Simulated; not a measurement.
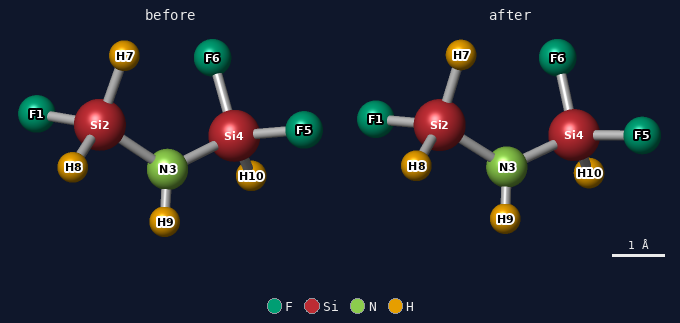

The structure of Si2NH4F3 before (left) and after (right) a relaxation, at one scale.

A ball-and-stick model, seen at a tilt.

The start comes from PBE-D4/def2-SVP.

The calculation used an electronic-structure code, RKS PBE0-D4/def2-TZVP. (force threshold 0.005 eV/Å; at most 150 steps)

Summarise the run.

Answer. After 9 accepted moves (10 points after the start) the energy has fallen by 3.04 kcal/mol. Largest force component: 1.2 eV/Å at the start, 0.0019 eV/Å at the end. The line search rejected the trial step at point 8 of the run, counted from 0. The largest moves after the best rigid fit, 0.12 Å, are those of F1 and F6. Largest moves by element: F 0.12 Å, H 0.11 Å, N 0.05 Å, Si 0.02 Å. Among the contacts that change: Si4–F6 1.627 → 1.583 Å, Si4–F5 1.628 → 1.585 Å, F1–Si2 1.639 → 1.597 Å, Si2–N3 1.748 → 1.720 Å. Among the angles between lasting bonds that change: Si2–N3–Si4 127.3° → 129.8°.

A run of the PBE0-D4/def2-TZVP relaxation behind this (10 atoms in its input) took 47 s of wall time on 4 threads of Arm Neoverse V1. The command was `dft run in.yaml --threads 4 --pin off --events-out ev --progress --plain --max-ram 10444MiB`. The host was shared, so the time is rough. The program was a development build.
